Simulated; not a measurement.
# Phonons of Y₂CO₂

A single layer of Y₂CO₂ with a hexagonal cell, 5.0 Å from its lowest to its highest nuclei; a = 3.492 Å in the plane. The phonons were computed with PBEsol by density-functional perturbation theory on 6 × 6 × 1 wavevectors (a plane-wave cutoff of 420 eV and 12 × 12 × 1 k-points). The density of states beside it is slightly smoothed.

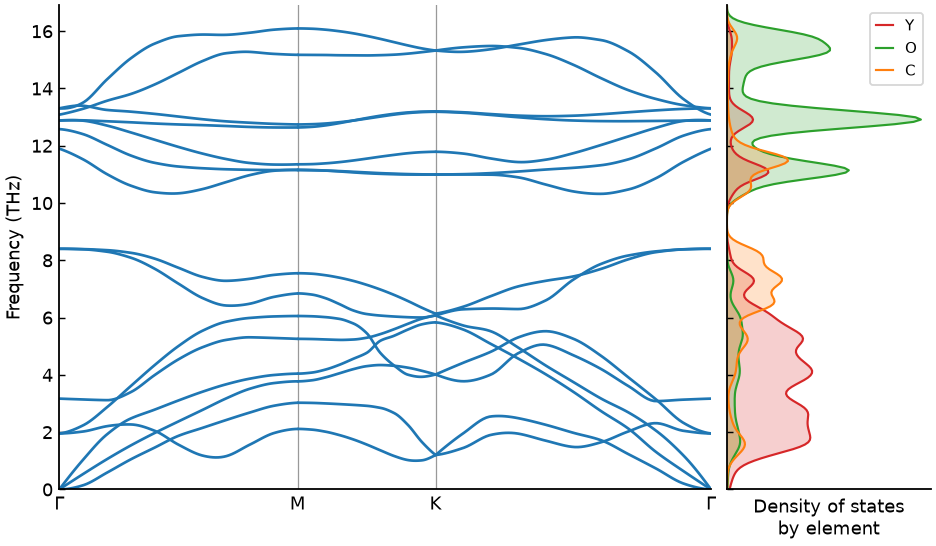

**What is the highest frequency on the path, in THz and in cm⁻¹?** 16.10 THz, which is 537 cm⁻¹.

**How many atoms does the primitive cell hold, judging by the number of branches?** Five: there are 15 branches, three for each atom.

**What is the widest gap in the spectrum on these lines?** It runs from 8.40 to 10.32 THz, with eight branches below it.

Y has most of the kinetic energy under the gap (about 65 %), O over it (about 75 %).

The run (DFPT phonons, PBEsol, Y2CO2, 5 atoms, k-mesh 12×12×1, cutoff 420 eV, q-mesh 6×6×1) took 13 min on 8 threads of Arm Neoverse V2, shared host.
